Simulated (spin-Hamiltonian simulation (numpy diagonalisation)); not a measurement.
# Which parameter changed? EPR of a silicon-centred radical

Both are simulated powder spectra of a silicon-centred radical at 9.3 GHz, from spin Hamiltonians that differ in one respect. Spectrum 1 has spin S = 1/2; g = 2.0046, 2.0052 and 2.0013 along x, y and z; A⊥(²⁹Si) = −793 MHz and A∥(²⁹Si) = −985 MHz for the 4.7 % of Si atoms that are ²⁹Si.

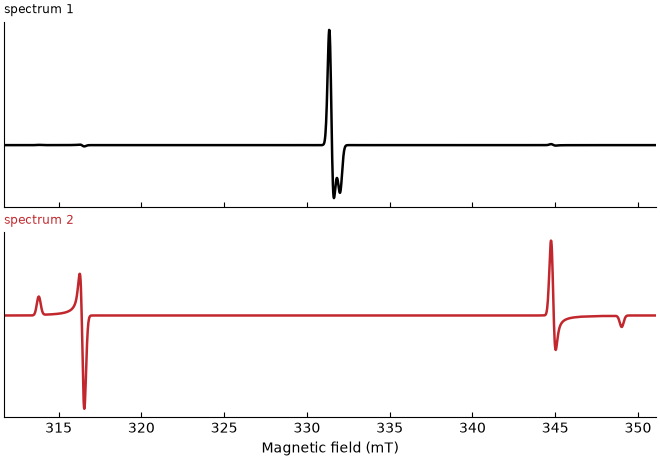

**Which parameter differs in spectrum 2?**

One sample has natural isotopes, the other (second curve) is enriched in ²⁹Si, whose nuclear spin is 1/2. In the enriched sample the intensity moves into the two hyperfine components. Neighbouring atoms are taken to have no nuclear spin in either spectrum.
